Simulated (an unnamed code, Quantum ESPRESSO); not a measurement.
## Quantum ESPRESSO and the unnamed code on the carriers of NaMgBr3 (invented, perovskite type)

How far can the band-edge numbers of NaMgBr3 (invented, perovskite type) be trusted? Compute them twice, with different programs.

Method: DFT PBE, scalar-relativistic, plane waves, GBRV ultrasoft pseudopotentials, in the first sound run; inputs show where later runs differ, in Quantum ESPRESSO 7.5 and the unnamed code.

## 1. The structure

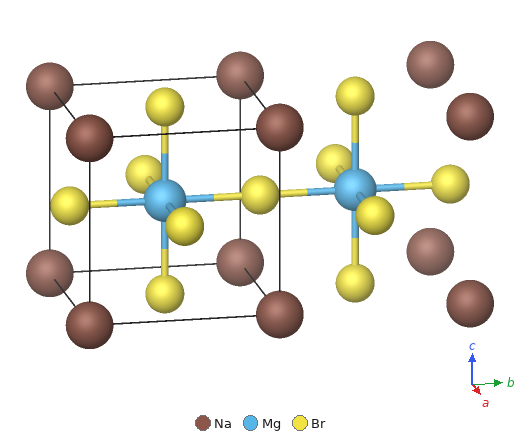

The cell as given, slightly off an axis (sodium brown, magnesium blue, bromine yellow). 1×2×1 cells are drawn. Some periodic images of atoms are drawn too.

## 2. Ground state, Quantum ESPRESSO

The self-consistent density of the unstrained cell, on which its band runs build.

Input file scf.in:

```
&control
   calculation = 'scf'
   prefix = 'x'
   outdir = './tmp'
   pseudo_dir = './pseudo'
   tprnfor = .true.
   tstress = .true.
/
&system
   ibrav = 0
   nat = 5
   ntyp = 3
   ecutwfc = 45.0
   ecutrho = 270.0
   occupations = 'fixed'
   nbnd = 22
/
&electrons
   conv_thr = 1.0d-12
   mixing_beta = 0.7
   electron_maxstep = 100
/
ATOMIC_SPECIES
 Na     22.9898  Na.upf
 Mg     24.3050  Mg.upf
 Br     79.9040  Br.upf
CELL_PARAMETERS angstrom
     5.311130960    0.000000000    0.000000000
     0.000000000    5.311130960    0.000000000
     0.000000000    0.000000000    5.311130960
ATOMIC_POSITIONS crystal
 Na     0.000000000   0.000000000   0.000000000
 Mg     0.500000000   0.500000000   0.500000000
 Br     0.500000000   0.500000000   0.000000000
 Br     0.500000000   0.000000000   0.500000000
 Br     0.000000000   0.500000000   0.500000000
K_POINTS automatic
 4 4 4 0 0 0
```

Launch:

```console
$ OMP_NUM_THREADS=1 mpirun -n 4 pw.x -nk 4 -in scf.in > scf.out
```

Log:

```text
Program PWSCF v.7.5

     This program is part of the open-source Quantum ESPRESSO suite
     for quantum simulation of materials; please cite
         "P. Giannozzi et al., J. Phys.:Condens. Matter 21 395502 (2009);
         "P. Giannozzi et al., J. Phys.:Condens. Matter 29 465901 (2017);
         "P. Giannozzi et al., J. Chem. Phys. 152 154105 (2020);
     in publications or presentations arising from this work. More details at

     Message from routine setup:
     using ibrav=0 with symmetry is DISCOURAGED, use correct ibrav instead

     G-vector sticks info
     --------------------
     sticks:   dense  smooth     PW     G-vecs:    dense   smooth      PW
     Sum        2161    1449    421                75445    41347    6619

     Using Slab Decomposition

     bravais-lattice index     =            0
     lattice parameter (alat)  =      10.0366  a.u.
     unit-cell volume          =    1011.0151 (a.u.)^3
     number of atoms/cell      =            5
     number of atomic types    =            3
     number of electrons       =        40.00
     number of Kohn-Sham states=           22
     kinetic-energy cutoff     =      45.0000  Ry
     charge density cutoff     =     270.0000  Ry
     scf convergence threshold =      1.0E-12
     mixing beta               =       0.7000
     number of iterations used =            8  plain     mixing
     Exchange-correlation=  SLA  PW   PBX  PBC
                           (   1   4   3   4   0   0   0)

     celldm(1)=  10.036583  celldm(2)=   0.000000  celldm(3)=   0.000000
     celldm(4)=   0.000000  celldm(5)=   0.000000  celldm(6)=   0.000000

     crystal axes: (cart. coord. in units of alat)
               a(1) = (   1.000000   0.000000   0.000000 )
               a(2) = (   0.000000   1.000000   0.000000 )
               a(3) = (   0.000000   0.000000   1.000000 )

     reciprocal axes: (cart. coord. in units 2 pi/alat)
               b(1) = (  1.000000  0.000000  0.000000 )
               b(2) = (  0.000000  1.000000  0.000000 )
               b(3) = (  0.000000  0.000000  1.000000 )

     PseudoPot. # 1 for Na read from file:
     ./pseudo/Na.upf
     Pseudo is Ultrasoft, Zval =  9.0
     Using radial grid of  819 points,  5 beta functions with:
                l(1) =   0
                l(2) =   0
                l(3) =   1
                l(4) =   1
                l(5) =   2
     Q(r) pseudized with  8 coefficients,  rinner =    1.250   1.250   1.250
                                                       1.250   1.250

     PseudoPot. # 2 for Mg read from file:
     ./pseudo/Mg.upf
     Pseudo is Ultrasoft, Zval = 10.0
     Using radial grid of  821 points,  7 beta functions with:
                l(1) =   0
                l(2) =   0
                l(3) =   0
                l(4) =   1
                l(5) =   1
                l(6) =   2
                l(7) =   2
     Q(r) pseudized with  8 coefficients,  rinner =    1.200   1.200   1.200
                                                       1.200   1.200

     PseudoPot. # 3 for Br read from file:
     ./pseudo/Br.upf
     Pseudo is Ultrasoft + core correction, Zval =  7.0
     Using radial grid of  879 points,  6 beta functions with:
                l(1) =   0
                l(2) =   0
                l(3) =   1
                l(4) =   1
                l(5) =   2
                l(6) =   2
     Q(r) pseudized with  8 coefficients,  rinner =    1.100   1.100   1.100
                                                       1.100   1.100

     atomic species   valence    mass     pseudopotential
     Na                9.00    22.98980     Na( 1.00)
     Mg               10.00    24.30500     Mg( 1.00)
     Br                7.00    79.90400     Br( 1.00)

     48 Sym. Ops., with inversion, found

   Cartesian axes

     site n.     atom                  positions (alat units)
         1        Na     tau(   1) = (   0.0000000   0.0000000   0.0000000  )
         2        Mg     tau(   2) = (   0.5000000   0.5000000   0.5000000  )
         3        Br     tau(   3) = (   0.5000000   0.5000000   0.0000000  )
         4        Br     tau(   4) = (   0.5000000   0.0000000   0.5000000  )
         5        Br     tau(   5) = (   0.0000000   0.5000000   0.5000000  )

     number of k points=    10
                       cart. coord. in units 2pi/alat
        k(    1) = (   0.0000000   0.0000000   0.0000000), wk =   0.0312500
        k(    2) = (   0.0000000   0.0000000   0.2500000), wk =   0.1875000
        k(    3) = (   0.0000000   0.0000000  -0.5000000), wk =   0.0937500
        k(    4) = (   0.0000000   0.2500000   0.2500000), wk =   0.3750000
        k(    5) = (   0.0000000   0.2500000  -0.5000000), wk =   0.3750000
        k(    6) = (   0.0000000  -0.5000000  -0.5000000), wk =   0.0937500
        k(    7) = (   0.2500000   0.2500000   0.2500000), wk =   0.2500000
        k(    8) = (   0.2500000   0.2500000  -0.5000000), wk =   0.3750000
        k(    9) = (   0.2500000  -0.5000000  -0.5000000), wk =   0.1875000
        k(   10) = (  -0.5000000  -0.5000000  -0.5000000), wk =   0.0312500

     Dense  grid:    75445 G-vectors     FFT dimensions: (  54,  54,  54)

     Smooth grid:    41347 G-vectors     FFT dimensions: (  45,  45,  45)

     Initial potential from superposition of free atoms

     starting charge      39.6934, renormalised to      40.0000
     Starting wfcs are   22 randomized atomic wfcs

     per-process dynamical memory:    58.4 Mb

     Self-consistent Calculation

     iteration #  1     ecut=    45.00 Ry     beta= 0.70
     Davidson diagonalization with overlap
     ethr =  1.00E-02,  avg # of iterations =  2.6

     Threshold (ethr) on eigenvalues was too large:
     Diagonalizing with lowered threshold

     Davidson diagonalization with overlap
     ethr =  4.37E-04,  avg # of iterations =  2.3

     total energy              =    -361.67282217 Ry
     estimated scf accuracy    <       0.15814102 Ry

     iteration #  2     ecut=    45.00 Ry     beta= 0.70
     Davidson diagonalization with overlap
     ethr =  3.95E-04,  avg # of iterations =  2.1

     total energy              =    -361.71171851 Ry
     estimated scf accuracy    <       0.02065276 Ry

     iteration #  3     ecut=    45.00 Ry     beta= 0.70
     Davidson diagonalization with overlap
     ethr =  5.16E-05,  avg # of iterations =  2.3

     total energy              =    -361.71477349 Ry
     estimated scf accuracy    <       0.00065722 Ry

     iteration #  4     ecut=    45.00 Ry     beta= 0.70
     Davidson diagonalization with overlap
     ethr =  1.64E-06,  avg # of iterations =  4.5

     total energy              =    -361.71485601 Ry
     estimated scf accuracy    <       0.00005482 Ry

     iteration #  5     ecut=    45.00 Ry     beta= 0.70
     Davidson diagonalization with overlap
     ethr =  1.37E-07,  avg # of iterations =  2.0

     total energy              =    -361.71486242 Ry
     estimated scf accuracy    <       0.00000412 Ry

     iteration #  6     ecut=    45.00 Ry     beta= 0.70
     Davidson diagonalization with overlap
     ethr =  1.03E-08,  avg # of iterations =  3.0

     total energy              =    -361.71486456 Ry
     estimated scf accuracy    <       0.00000103 Ry

     iteration #  7     ecut=    45.00 Ry     beta= 0.70
     Davidson diagonalization with overlap
     ethr =  2.56E-09,  avg # of iterations =  2.0

     total energy              =    -361.71486475 Ry
     estimated scf accuracy    <       0.00000002 Ry

     iteration #  8     ecut=    45.00 Ry     beta= 0.70
     Davidson diagonalization with overlap
     ethr =  4.30E-11,  avg # of iterations =  4.1

     total energy              =    -361.71486477 Ry
     estimated scf accuracy    <          5.6E-09 Ry

     iteration #  9     ecut=    45.00 Ry     beta= 0.70
     Davidson diagonalization with overlap
     ethr =  1.40E-11,  avg # of iterations =  2.0

     total energy              =    -361.71486477 Ry
     estimated scf accuracy    <          1.9E-11 Ry

     iteration # 10     ecut=    45.00 Ry     beta= 0.70
     Davidson diagonalization with overlap
     ethr =  1.00E-13,  avg # of iterations =  5.9

     total energy              =    -361.71486477 Ry
     estimated scf accuracy    <          1.2E-11 Ry

     iteration # 11     ecut=    45.00 Ry     beta= 0.70
     Davidson diagonalization with overlap
     ethr =  1.00E-13,  avg # of iterations =  3.1

     End of self-consistent calculation

          k = 0.0000 0.0000 0.0000 (  5137 PWs)   bands (ev):

   -73.1657 -49.7445 -39.9291 -39.9291 -39.9291 -21.6438 -21.6438 -21.6438
   -11.9337 -11.1797 -11.1797  -1.2288  -1.2288  -1.2288   1.0765   1.0765
     1.0765   1.3437   1.3437   1.3437   4.6162   5.0798

          k = 0.0000 0.0000 0.2500 (  5161 PWs)   bands (ev):

   -73.1657 -49.7445 -39.9292 -39.9291 -39.9291 -21.6439 -21.6438 -21.6438
   -11.8432 -11.2760 -11.1767  -1.1220  -1.1020  -1.1020   0.6785   0.8855
     0.8855   0.9664   1.2664   1.2664   5.5475   5.7785

          k = 0.0000 0.0000-0.5000 (  5110 PWs)   bands (ev):

   -73.1657 -49.7445 -39.9292 -39.9291 -39.9291 -21.6440 -21.6438 -21.6438
   -11.6988 -11.4263 -11.1737  -0.9410  -0.9410  -0.9094   0.0489   0.6096
     0.6096   0.8628   1.2520   1.2520   6.8586   6.9085

          k = 0.0000 0.2500 0.2500 (  5169 PWs)   bands (ev):

   -73.1657 -49.7445 -39.9292 -39.9292 -39.9291 -21.6439 -21.6439 -21.6438
   -11.7591 -11.3013 -11.2313  -1.5635  -0.9700  -0.4803   0.0370   0.7654
     0.8476   1.0398   1.0581   1.4361   6.1195   6.3629

          k = 0.0000 0.2500-0.5000 (  5166 PWs)   bands (ev):

   -73.1657 -49.7445 -39.9292 -39.9292 -39.9291 -21.6440 -21.6439 -21.6438
   -11.6196 -11.4210 -11.2469  -1.7025  -0.7986  -0.3437  -0.0263   0.4766
     0.6268   0.9683   1.0376   1.4927   7.0308   7.3743

          k = 0.0000-0.5000-0.5000 (  5216 PWs)   bands (ev):

   -73.1657 -49.7445 -39.9292 -39.9292 -39.9292 -21.6440 -21.6440 -21.6438
   -11.4447 -11.4158 -11.4158  -1.9993  -0.6116  -0.6054   0.4851   0.4851
     0.6443   0.6443   0.7468   1.8593   7.1259   8.8231

          k = 0.2500 0.2500 0.2500 (  5166 PWs)   bands (ev):

   -73.1657 -49.7445 -39.9292 -39.9292 -39.9292 -21.6439 -21.6439 -21.6439
   -11.6849 -11.2974 -11.2974  -2.0096  -0.3940  -0.3940  -0.0660   0.3082
     0.3082   1.4440   1.4451   1.4451   6.4595   6.6057

          k = 0.2500 0.2500-0.5000 (  5128 PWs)   bands (ev):

   -73.1657 -49.7445 -39.9292 -39.9292 -39.9291 -21.6440 -21.6439 -21.6439
   -11.5582 -11.4161 -11.2936  -2.2458  -0.3656  -0.1566  -0.1362  -0.0868
     0.5635   1.3386   1.4535   1.5761   6.6262   7.4732

          k = 0.2500-0.5000-0.5000 (  5140 PWs)   bands (ev):

   -73.1657 -49.7445 -39.9292 -39.9292 -39.9291 -21.6440 -21.6440 -21.6439
   -11.4258 -11.4112 -11.4112  -2.5600  -0.5647  -0.2170  -0.2170   0.1661
     0.7538   1.4551   1.4551   1.8656   6.2667   8.1495

          k =-0.5000-0.5000-0.5000 (  5232 PWs)   bands (ev):

   -73.1657 -49.7445 -39.9292 -39.9292 -39.9292 -21.6440 -21.6440 -21.6440
   -11.4066 -11.4066 -11.4066  -2.9126  -0.5158  -0.5158  -0.5158   0.7609
     0.7609   1.8720   1.8720   1.8720   5.7578   7.7250

     highest occupied, lowest unoccupied level (ev):     1.8720    4.6162

!    total energy              =    -361.71486477 Ry
     estimated scf accuracy    <          4.9E-13 Ry

     The total energy is the sum of the following terms:
     one-electron contribution =    -217.70910166 Ry
     hartree contribution      =     115.93443427 Ry
     xc contribution           =    -109.81658496 Ry
     ewald contribution        =    -150.12361241 Ry

     convergence has been achieved in  11 iterations

     Forces acting on atoms (cartesian axes, Ry/au):

     atom    1 type  1   force =     0.00000000    0.00000000    0.00000000
     atom    2 type  2   force =     0.00000000    0.00000000    0.00000000
     atom    3 type  3   force =     0.00000000    0.00000000    0.00000000
     atom    4 type  3   force =     0.00000000    0.00000000    0.00000000
     atom    5 type  3   force =     0.00000000    0.00000000    0.00000000

     Total force =     0.000000     Total SCF correction =     0.000000

     Computing stress (Cartesian axis) and pressure

          total   stress  (Ry/bohr**3)                   (kbar)     P=        0.01
   0.00000007   0.00000000   0.00000000            0.01        0.00        0.00
   0.00000000   0.00000007   0.00000000            0.00        0.01        0.00
   0.00000000   0.00000000   0.00000007            0.00        0.00        0.01

     Writing all to output data dir ./tmp/x.save/ :
     XML data file, charge density, pseudopotentials, collected wavefunctions

   JOB DONE.
```

Wall time 15 s (4 MPI ranks of Arm Neoverse V1, shared host); peak memory 0.18 GiB.

A gap read on the k-mesh alone can miss the band edges.

This step gave:

```
free energy                  : -4921.3814 eV
energy per atom              : -984.2763 eV
volume per atom              : 29.96 Å³
pressure                     : 0.001 GPa
gap on the ground-state mesh : 2.744 eV
```

At this level the gap is 2.74 eV on the k-mesh of the self-consistent run, which can miss the band edges.

(Part 1 of 5 ends here.)

[Launcher and loader lines and one remark on files are left out of these logs.]

[Logs are printed without paths, hosts, clocks, repeated set-up lines and the standing remarks that a program may print on its own settings, such as how far it seeks lower states.]

[Hosts, paths, dates, database ids (printed as entryN), source tags and the programs' standing remarks are cut or masked in the printed files.]
